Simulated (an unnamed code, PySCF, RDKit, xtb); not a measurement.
# Which structure has the formula CH2CaSi?

Only the formula CH2CaSi is given. Aim: find the structure of lowest free energy at 298.15 K, then its properties.

Plan: many cheap relaxations first (GFN2-xTB), then density-functional screening, relaxation at PBE0-D3(BJ)/def2-SVP, vibrations and a final energy. The numbers are computed, not measured.

5 further runs of the same task are left out: 1 for a known fault of the program, 4 set aside as unsound or not needed.

## Step 1: Possible bonding patterns

All bonding patterns within simple valence rules are listed by program: one Lewis structure each, at most two rings and one unusual centre or charged pair. O–O, O–halogen and N–halogen bonds and N–N–N chains are not drawn. That gives 11 candidates.

| label | SMILES | spin |
| --- | --- | --- |
| c046 | [CH2]1[Si][Ca]1 | singlet |
| c151 | [CH]1=[SiH][Ca]1 | singlet |
| c354 | [Si]=[CH][CaH] | singlet |
| c367 | [Si]=[CH][CaH] | triplet |
| c416 | [CH2]1[Si][Ca]1 | triplet |
| c461 | [CH]1=[Si+][CaH-]1 | singlet |
| c637 | [SiH]#[C][CaH] | singlet |
| c702 | [C]1[SiH2][Ca]1 | triplet |
| c751 | [C]1[SiH2][Ca]1 | singlet |
| c767 | [C+]#[SiH-][CaH] | singlet |
| c972 | C#[Si][CaH] | singlet |

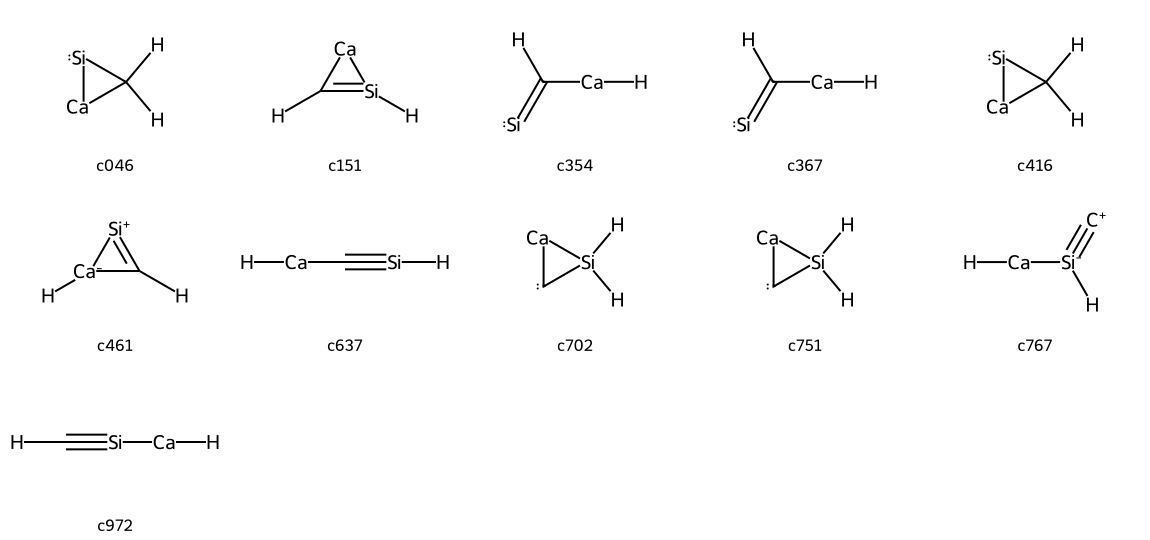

Structural formulas of the candidates.

Candidates are built by distance geometry, with a force field where one applies, in up to four conformers (letters a to d). 15 starts with atoms placed at random are added, to find patterns that the rules miss.

## Step 2: First filter: tight binding

All 26 starts are relaxed the same way. One of them, c367a (enumerated, embedded by distance geometry and UFF), in full:

The input, start.xyz:

```xyz
5
c367a
C     -1.904778     0.212407    -0.962903
Ca    -0.380048    -0.924438    -1.622619
Si    -2.471063     0.222704     0.622045
H     -2.321830     0.862981    -1.717583
H     -0.126849    -0.943775    -1.692731
```

On the command line:

```bash
$ xtb start.xyz --gfn 2 --opt --uhf 2
```

Log (excerpt; [...] marks lines left out):

```text
* xtb version 6.7.1
[...]
          :  # basis functions                  26          :
[...]
          :  # electrons                        12          :
[...]
          :  Hamiltonian                  GFN2-xTB          :
[...]
          :  net charge                          0          :
          :  unpaired electrons                  2          :
[...]
   *** convergence criteria satisfied after 48 iterations ***
[...]
   *** GEOMETRY OPTIMIZATION CONVERGED AFTER 34 ITERATIONS ***
[...]
   *** convergence criteria satisfied after 3 iterations ***
[...]
         ::                     SUMMARY                     ::
         :::::::::::::::::::::::::::::::::::::::::::::::::::::
         :: total energy              -5.173692394478 Eh    ::
         :: gradient norm              0.002488945254 Eh/a0 ::
         :: HOMO-LUMO gap              1.193298869286 eV    ::
         ::.................................................::
         :: SCC energy                -5.218536509098 Eh    ::
         :: -> isotropic ES            0.039537386161 Eh    ::
         :: -> anisotropic ES          0.003220339595 Eh    ::
         :: -> anisotropic XC         -0.008864111140 Eh    ::
         :: -> dispersion             -0.003889921695 Eh    ::
         :: repulsion energy           0.044844114620 Eh    ::
         :: add. restraining           0.000000000000 Eh    ::
         :: total charge              -0.000000000000 e     ::
         :::::::::::::::::::::::::::::::::::::::::::::::::::::
[...]
         7        1.0000           -0.2440517              -6.6410 (HOMO)
         8                         -0.2001988              -5.4477 (LUMO)
[...]
     #   Z          covCN         q      C6AA      α(0)
     1   6 C        2.198    -0.296    39.391    10.155
     2  20 Ca       2.035     0.437   200.681    35.035
     3  14 Si       1.727     0.266   190.991    29.375
     4   1 H        0.924     0.024     2.678     2.559
     5   1 H        0.803    -0.430    66.497    12.811
[...]
     #   Z sym  total        # sym  WBO       # sym  WBO       # sym  WBO
 ---------------------------------------------------------------------------
     1   6 C    3.046 --     3 Si   1.849     4 H    0.942     2 Ca   0.226
     2  20 Ca   1.868 --     3 Si   0.931     5 H    0.699     1 C    0.226
     3  14 Si   2.894 --     1 C    1.849     2 Ca   0.931
     4   1 H    0.999 --     1 C    0.942
     5   1 H    0.802 --     2 Ca   0.699
 ---------------------------------------------------------------------------
[...]
molecular dipole:
                 x           y           z       tot (Debye)
 q only:       -0.922      -0.582       1.198
   full:       -1.145      -1.142       0.819       4.609
molecular quadrupole (traceless):
[...]
          | TOTAL ENERGY               -5.173692394478 Eh   |
          | GRADIENT NORM               0.002488945254 Eh/α |
          | HOMO-LUMO GAP               1.193298869286 eV   |
           -------------------------------------------------
[...]
```

## Step 3: What the search left

25 of the 26 relaxations converged; 13 ended on a minimum already found. 12 distinct structures remain:

| label | start | SMILES after | spin | energy (kcal/mol) | note |
| --- | --- | --- | --- | --- | --- |
| c221 | random and drawn | [CH]1[Si][CaH]1 ‡ | singlet | 0.0 |  |
| c389 | random | [CH]1[Si][CaH]1 ‡ | singlet | 0.9 |  |
| c046a | drawn | [CH2][Si][Ca] ‡ | singlet | 5.5 |  |
| c357 | random | C#[Si][CaH] | singlet | 13.7 |  |
| c416a | drawn | [CH2]1[Si][Ca]1 | triplet | 32.3 |  |
| c637a | drawn | [C]1[SiH][CaH]1 ‡ | singlet | 33.1 | bonds changed |
| c151a | drawn | [CH]1=[SiH][Ca]1 | singlet | 37.1 |  |
| c043 | random | [CH]1=[SiH][Ca]1 | singlet | 37.4 |  |
| c870 | random | [CH]1=[SiH][Ca]1 | singlet | 37.5 |  |
| c751a | drawn | [C]1[SiH2][Ca]1 | singlet | 42.2 |  |
| c367a | drawn | [CH][Si][CaH] ‡ | triplet | 45.5 | bonds changed |
| c702a | drawn | [SiH2][C][Ca] | triplet | 66.6 | bonds changed |

‡ marks the bonded skeleton alone, with all bonds drawn single: no Lewis structure was assigned that passes a check against the bond lengths.

GFN2-xTB has no spin polarisation, so it can't rank spin states and is rough for open shells.

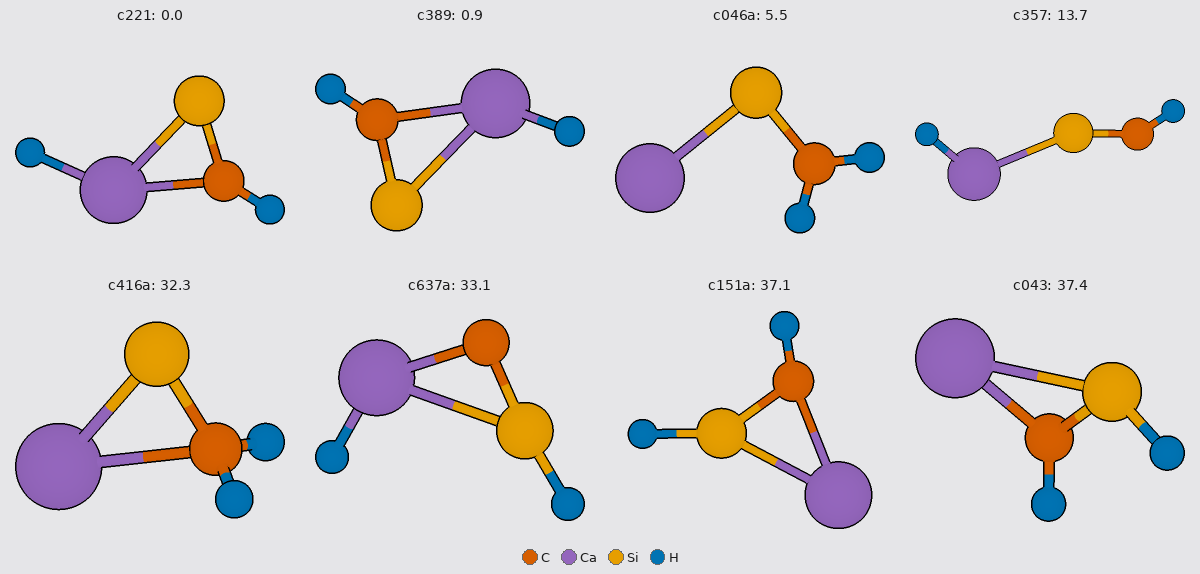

The 8 lowest minima that did not fall apart, with their GFN2-xTB energies in kcal/mol.

## Step 4: Single points on the low minima

A choice of the minima (the low ones first, few conformers of a pattern, up to a cap) and the lowest that fell apart get a single point at r2SCAN-D4/def2-SVP on the tight-binding geometry, and one at HF/STO-3G for comparison. The lowest singlets are also tried as triplets at the same geometry (label ending in t). The first, c221:

The input, input.yaml:

```yaml
crystal:
  periodic: [false, false, false]
  atoms:
    - {symbol: C, position_ang: [0.188863, -1.183874, -0.482681]}
    - {symbol: Ca, position_ang: [-0.332851, 0.303772, 1.225359]}
    - {symbol: Si, position_ang: [-0.857178, -0.187048, -1.429413]}
    - {symbol: H, position_ang: [-1.193089, 1.825670, 1.755188]}
    - {symbol: H, position_ang: [0.762495, -2.082751, -0.657302]}
basis:
  gaussian:
    orbitals: def2-SVP
total_charge: 0
hamiltonian:
  xc: {name: r2SCAN}
  dispersion: d4
scf:
  lower_state_search: off
```

On the command line:

```bash
$ dft run input.yaml --threads 1 --pin off --max-ram 2610MiB --events-out events.jsonl --progress --plain --runs-dir runs
```

Log (excerpt; [...] marks lines left out):

```text
Warning: RAYON_NUM_THREADS=1 ignored (pool sized by the plan → 1); use --threads N
Functional definition: r2SCAN
  name "r2SCAN"
[...]
754 factors; their error is unknown
[...]
mean field -27373.91466469 eV, -1005.9728092217 hartree, gradient 4.6e-6 eV, S^2 0.000000; 0 other end points of the search recorded, 0 dependent functions left out
reference -27373.91468242 eV, -1005.9728098732 hartree; 21, 21 occupied and 45, 45 virtual orbitals, 754 factors
Total energy: -27373.94086850 eV, -1005.9737721939 hartree
Checks for a lower state left out: stability, starts, cluster_reference, orbital_swaps, neighbouring_geometries, increment
```

It took 10 s on 1 thread of Intel Xeon at 2.50GHz (Skylake/Cascade Lake), shared host.

Relative energies in kcal/mol, each column from its lowest structure that stays in one piece:

| label | SMILES | spin | GFN2-xTB | HF/STO-3G | r2SCAN-D4/def2-SVP |
| --- | --- | --- | --- | --- | --- |
| c416a | [CH2]1[Si][Ca]1 | triplet | 32.3 | 0.0 | 0.0 |
| c046a | [CH2][Si][Ca] ‡ | singlet | 5.5 | 14.8 | 5.7 |
| c046at | [CH2][Si][Ca] ‡ | triplet | – | – | 6.4 |
| c389 | [CH]1[Si][CaH]1 ‡ | singlet | 0.9 | 65.4 | 11.3 |
| c221 | [CH]1[Si][CaH]1 ‡ | singlet | 0.0 | 62.0 | 12.6 |
| c357 | C#[Si][CaH] | singlet | 13.7 | 104.8 | 30.6 |
| c367a | [CH][Si][CaH] ‡ | triplet | 45.5 | 70.1 | 58.9 |

‡ marks the bonded skeleton alone, with all bonds drawn single: no Lewis structure was assigned that passes a check against the bond lengths.

## Step 5: Third filter: density-functional geometries

5 candidates are relaxed at PBE0-D3(BJ)/def2-SVP (chosen among the lowest in one piece, with other spins of them). The first, c416a:

The input, input.yaml:

```yaml
crystal:
  periodic: [false, false, false]
  atoms:
    - {symbol: C, position_ang: [-1.702900, -0.163798, -1.471229]}
    - {symbol: Ca, position_ang: [0.111688, 0.931487, 0.035420]}
    - {symbol: Si, position_ang: [-1.664620, -1.141675, 0.072110]}
    - {symbol: H, position_ang: [-1.338306, -0.609410, -2.405691]}
    - {symbol: H, position_ang: [-2.557307, 0.498363, -1.668869]}
basis:
  gaussian:
    orbitals: def2-SVP
relax:
  f_tol: 0.003
hamiltonian:
  xc: pbe0
  dispersion: d3bj
magnetization:
  spin_polarized: true
  initial_magnetization: 2
```

On the command line:

```bash
$ dft run input.yaml --threads 1 --pin off --max-ram 2610MiB --events-out events.jsonl --progress --plain --runs-dir runs
```

Log (excerpt; [...] marks lines left out):

```text
Warning: RAYON_NUM_THREADS=1 ignored (pool sized by the plan → 1); use --threads N
[...]
Functional definition: PBE0
  name "PBE0"
[...]
754 factors; integrals over basis functions are off by at most 3.5e-4 eV
[...]
mean field -27367.30677058 eV, -1005.7299735920 hartree, gradient 1.0e-5 eV, S^2 2.008432; 7 other end points of the search recorded, 0 dependent functions left out
[...]
reference -27367.30682234 eV, -1005.7299754940 hartree; 22, 20 occupied and 44, 46 virtual orbitals, 754 factors
relax step   1: F+E_penalty+E_count = -27367.41180843 eV  Δ(F+E_penalty+E_count) = +0.000e0 eV  max|allowed force component| = 7.780e-1 eV/Å  Δτ_max = 0.0000 Å  (106 SCF iters, accepted)
[...]
relax step   4: F+E_penalty+E_count = -27367.56056977 eV  Δ(F+E_penalty+E_count) = -1.171e-2 eV  max|allowed force component| = 7.121e-2 eV/Å  Δτ_max = 0.0621 Å  (47 SCF iters, accepted)
[...]
754 factors; integrals over basis functions are off by at most 3.0e-4 eV
[...]
mean field -27367.54175850 eV, -1005.7386092390 hartree, gradient 2.7e-5 eV, S^2 2.006511; 5 other end points of the search recorded, 0 dependent functions left out
[...]
reference -27367.54180861 eV, -1005.7386110804 hartree; 22, 20 occupied and 44, 46 virtual orbitals, 754 factors
Total energy: -27367.64614768 eV, -1005.7424454705 hartree
Atom 0 at    -1.657899    -0.317270    -1.439523 Å, force    -0.000118    -0.000060     0.000125 eV/Å
Atom 1 at    -0.166568     1.169487    -0.052987 Å, force     0.000019     0.000003    -0.000030 eV/Å
Atom 2 at    -1.729280    -1.335126     0.024064 Å, force     0.000003     0.000055    -0.000069 eV/Å
Atom 3 at    -1.548382    -0.728735    -2.455522 Å, force     0.000093    -0.000019    -0.000072 eV/Å
Atom 4 at    -2.049316     0.726611    -1.514291 Å, force     0.000003     0.000021     0.000045 eV/Å
Dipole moment:     0.345077     0.552893    -0.031144 e Å
```

Run time: 4 min. Hardware: 1 thread of Intel Xeon at 2.50GHz (Skylake/Cascade Lake), shared host.

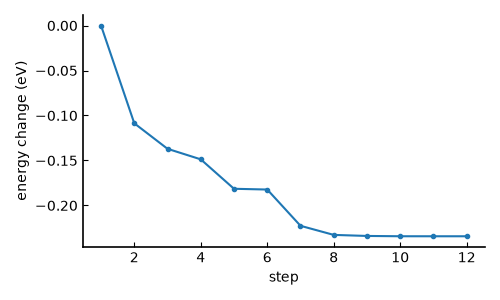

Energy along the run, all evaluated steps.

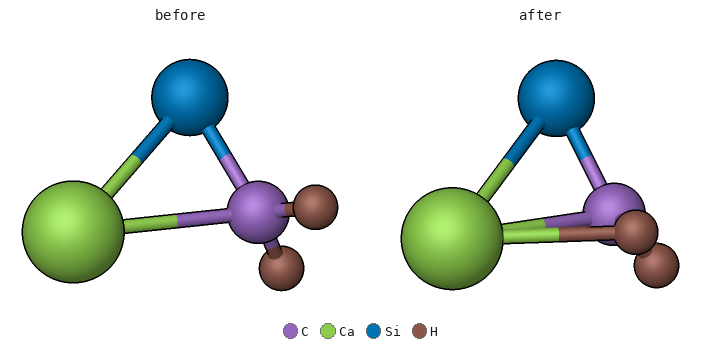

Before and after, at one scale.

After the run. Bond lengths: C1–Ca2 2.521 Å, C1–Si3 1.784 Å, Ca2–Si3 2.953 Å, C1–H4 1.102 Å, C1–H5 1.117 Å. Angles: C1–Ca2–Si3 37.0°, Ca2–C1–Si3 84.8°, C1–Si3–Ca2 58.2°, Ca2–C1–H4 132.0°, Ca2–C1–H5 72.1°, Si3–C1–H4 123.2°, Si3–C1–H5 125.0°, H4–C1–H5 108.8°.

## Step 6: After refinement

| label | spin | r2SCAN-D4/def2-SVP (kcal/mol) | PBE0-D3(BJ)/def2-SVP, relaxed (kcal/mol) | time | note |
| --- | --- | --- | --- | --- | --- |
| c046a | singlet | 5.7 | 0.0 | 1.7 min | rearranged to [H]1[CH]2[Si][Ca]12 ‡ |
| c046at | triplet | 6.4 | 1.1 | 3.5 min | same minimum as c416a |
| c416a | triplet | 0.0 | 1.1 | 4 min | rearranged to [H]1[CH]2[Si][Ca]12 ‡ |
| c221 | singlet | 12.6 | 2.6 | 1.9 min | same minimum as c389 |
| c389 | singlet | 11.3 | 2.6 | 1.7 min |  |

‡ marks the bonded skeleton alone, with all bonds drawn single: no Lewis structure was assigned that passes a check against the bond lengths.

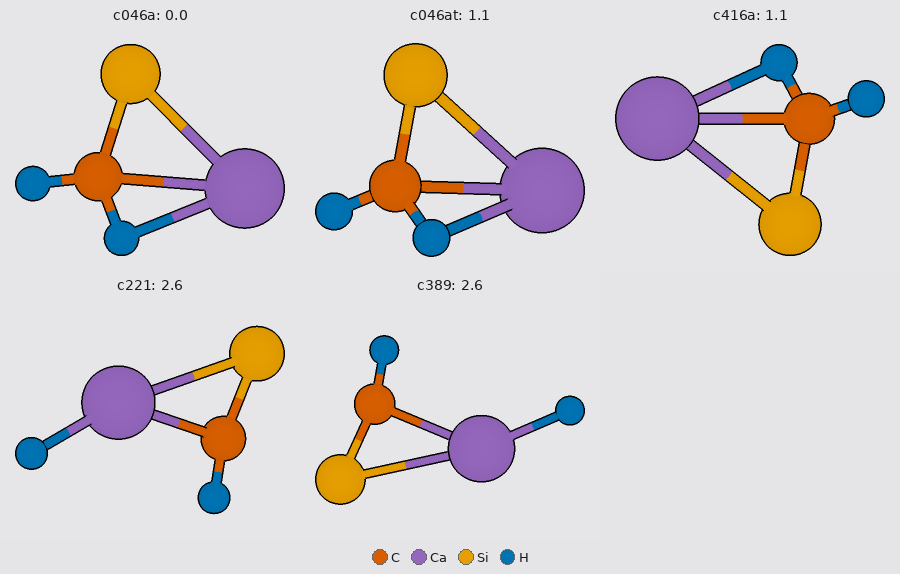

The relaxed structures, with energies at PBE0-D3(BJ)/def2-SVP in kcal/mol.

## Step 7: Are they minima? Harmonic frequencies

The lowest few in one piece go on as finalists. Harmonic vibrations at PBE0-D3(BJ)/def2-SVP test each finalist and give the zero-point energy and the thermal terms. The first, c046a:

The input, input.yaml:

```yaml
crystal:
  periodic: [false, false, false]
  atoms:
    - {symbol: C, position_ang: [-1.701277, -0.281689, -1.433442]}
    - {symbol: Ca, position_ang: [-0.540249, 1.086389, 0.264145]}
    - {symbol: Si, position_ang: [-0.774612, -1.513597, -0.485496]}
    - {symbol: H, position_ang: [-2.299669, -0.714719, -2.252940]}
    - {symbol: H, position_ang: [-1.889849, 0.808602, -1.492661]}
basis:
  gaussian: {orbitals: def2-SVP}
hamiltonian: {xc: {name: PBE0}, dispersion: d3bj}
scf: {lower_state_search: "off"}
phonons: {}
```

On the command line:

```bash
$ dft run input.yaml --threads 1 --pin off --max-ram 2610MiB --events-out events.jsonl --progress --plain --runs-dir runs
```

Log (excerpt; [...] marks lines left out):

```text
Warning: RAYON_NUM_THREADS=1 ignored (pool sized by the plan → 1); use --threads N
[... 2 set-up lines as earlier in the session ...]
[...]
755 factors; integrals over basis functions are off by at most 3.1e-4 eV
[...]
mean field -27367.59154838 eV, -1005.7404389831 hartree, gradient 5.4e-6 eV, S^2 0.000000; 0 other end points of the search recorded, 0 dependent functions left out
[...]
reference -27367.59158818 eV, -1005.7404404458 hartree; 21, 21 occupied and 45, 45 virtual orbitals, 755 factors
[...]
755 factors; integrals over basis functions are off by at most 3.1e-4 eV
mean field -27367.59148216 eV, -1005.7404365496 hartree, gradient 1.6e-6 eV, S^2 0.000000; 0 other end points of the search recorded, 0 dependent functions left out
[...]
reference -27367.59152197 eV, -1005.7404380128 hartree; 21, 21 occupied and 45, 45 virtual orbitals, 755 factors
[...]
755 factors; integrals over basis functions are off by at most 3.1e-4 eV
[...]
reference -27367.59157942 eV, -1005.7404401237 hartree; 21, 21 occupied and 45, 45 virtual orbitals, 755 factors
Total energy: -27367.69560256 eV, -1005.7442629038 hartree
Atom 0 at    -1.701277    -0.281689    -1.433442 Å, force     0.001457    -0.000187     0.000508 eV/Å
Atom 1 at    -0.540249     1.086389     0.264145 Å, force     0.000894     0.000090    -0.000067 eV/Å
Atom 2 at    -0.774612    -1.513597    -0.485496 Å, force    -0.000820    -0.000308     0.000176 eV/Å
Atom 3 at    -2.299669    -0.714719    -2.252940 Å, force     0.000339    -0.000743    -0.000907 eV/Å
Atom 4 at    -1.889849     0.808602    -1.492661 Å, force    -0.001870     0.001148     0.000291 eV/Å
Dipole moment:     0.037811     1.095356     0.239023 e Å
Vibrations: 219.51 288.59 344.95 709.44 725.80 824.45 1462.88 3011.67 3111.78 cm⁻¹, zero-point energy 0.663257 eV
Checks for a lower state left out: stability, starts, cluster_reference, orbital_swaps, neighbouring_geometries, increment
```

Wall time 2.3 min (1 thread of Intel Xeon at 2.50GHz (Skylake/Cascade Lake), shared host).

## Step 8: Zero-point energy and free-energy terms

At 298.15 K and 1 atm, ideal gas, rigid rotor and harmonic oscillator:

| label | SMILES | spin | point group | lowest mode (cm⁻¹) | zero-point (kcal/mol) | G − E (kcal/mol) |
| --- | --- | --- | --- | --- | --- | --- |
| c046a | [H]1[CH]2[Si][Ca]12 ‡ | singlet | Cs | 220 | 15.3 | -2.0 |
| c416a | [H]1[CH]2[Si][Ca]12 ‡ | triplet | C1 | 171 | 15.0 | -3.5 |
| c389 | [CH]1[Si][CaH]1 ‡ | singlet | Cs | 133 | 11.0 | -7.1 |

Chiral structures get −RT ln 2 for their mirror image.

‡ marks the bonded skeleton alone, with all bonds drawn single: no Lewis structure was assigned that passes a check against the bond lengths.

## Step 9: The final energy

Single points at CCSD(T)/def2-TZVPP on the refined geometries decide the order.

c046a, CCSD(T)/def2-TZVPP:

Edit input.yaml of step 7 so:

```diff
@@ -1 +1,4 @@
+basis:
+  gaussian:
+    orbitals: def2-TZVPP
 crystal:
@@ -8,6 +11,4 @@
     - {symbol: H, position_ang: [-1.889849, 0.808602, -1.492661]}
-basis:
-  gaussian: {orbitals: def2-SVP}
-hamiltonian: {xc: {name: PBE0}, dispersion: d3bj}
-scf: {lower_state_search: "off"}
-phonons: {}
+correlation:
+  method: ccsd_t
+  frozen_orbitals: {Ca: 5, C: 1, Si: 5, H: 0}
```

On the command line:

```bash
$ dft run input.yaml --threads 1 --pin off --max-ram 2610MiB --events-out events.jsonl --progress --plain --runs-dir runs
```

Log (excerpt; [...] marks lines left out):

```text
Warning: RAYON_NUM_THREADS=1 ignored (pool sized by the plan → 1); use --threads N
Functional definition: HF
  name "HF"
[...]
973 factors; integrals over basis functions are off by at most 8.5e-4 eV
[...]
mean field -27337.45432730 eV, -1004.6329165362 hartree, gradient 1.8e-6 eV, S^2 0.000000; 2 other end points of the search recorded, 0 dependent functions left out; unrestricted orbitals would lower it
11 core orbitals not correlated: weight in the atoms' cores, before any rotation towards them, 1.000 or more for the frozen orbitals, at most 0.000 for the correlated occupied ones
reference -27337.45432730 eV, -1004.6329165362 hartree; 10, 10 occupied and 116, 116 virtual orbitals, 973 factors
second order -13.62948763 eV of doubles, -0.00000000 eV of singles
cycle   1  -14.06010411 eV  change   -4.3e-1 eV  update   1.2e-1
[...]
cycle  13  -14.57153205 eV  change   -2.2e-5 eV  update   1.3e-5
perturbative correction -0.75682375 eV, -0.0278127599 hartree
Total energy: -27352.78268310 eV, -1005.1962232219 hartree
```

Run time: 65 s. Hardware: 1 thread of Intel Xeon at 2.50GHz (Skylake/Cascade Lake), shared host; peak memory 0.75 GiB.

## Step 10: c416a at CCSD(T)/def2-TZVPP

The input, input.yaml:

```yaml
crystal:
  periodic: [false, false, false]
  atoms:
    - {symbol: C, position_ang: [-1.657899, -0.317270, -1.439523]}
    - {symbol: Ca, position_ang: [-0.166568, 1.169487, -0.052987]}
    - {symbol: Si, position_ang: [-1.729280, -1.335126, 0.024064]}
    - {symbol: H, position_ang: [-1.548382, -0.728735, -2.455522]}
    - {symbol: H, position_ang: [-2.049316, 0.726611, -1.514291]}
basis:
  gaussian:
    orbitals: def2-TZVPP
magnetization:
  spin_polarized: true
  initial_magnetization: 2
scf:
  omitted_lower_state_checks: [cluster_reference]
correlation:
  method: ccsd_t
  frozen_orbitals: {Ca: 5, C: 1, Si: 5, H: 0}
```

On the command line:

```bash
$ dft run input.yaml --threads 1 --pin off --max-ram 2610MiB --events-out events.jsonl --progress --plain --runs-dir runs
```

Log (excerpt; [...] marks lines left out):

```text
Warning: RAYON_NUM_THREADS=1 ignored (pool sized by the plan → 1); use --threads N
[... 2 set-up lines as earlier in the session ...]
[...]
973 factors; integrals over basis functions are off by at most 9.8e-4 eV
[...]
mean field -27338.50888751 eV, -1004.6716709090 hartree, gradient 9.4e-6 eV, S^2 2.073474; 9 other end points of the search recorded, 0 dependent functions left out
11 core orbitals not correlated: weight in the atoms' cores, before any rotation towards them, 1.000 or more for the frozen orbitals, at most 0.000 for the correlated occupied ones
reference -27338.50888751 eV, -1004.6716709090 hartree; 11, 9 occupied and 115, 117 virtual orbitals, 973 factors
second order -12.38431987 eV of doubles, -0.00000000 eV of singles
cycle   1  -13.06463562 eV  change   -6.8e-1 eV  update   9.5e-2
[...]
cycle  15  -13.51937949 eV  change    1.5e-5 eV  update   2.0e-5
perturbative correction -0.54639879 eV, -0.0200797850 hartree
Total energy: -27352.57466578 eV, -1005.1885787265 hartree
Checks for a lower state left out: cluster_reference
```

It took 3.4 min on 1 thread of Intel Xeon at 2.50GHz (Skylake/Cascade Lake), shared host; peak memory 1.7 GiB.

For c046a, c389 the log finds that unrestricted Hartree-Fock orbitals lie lower, a sign to watch the closed-shell reference there.

(Continued in part 2 of 2.)
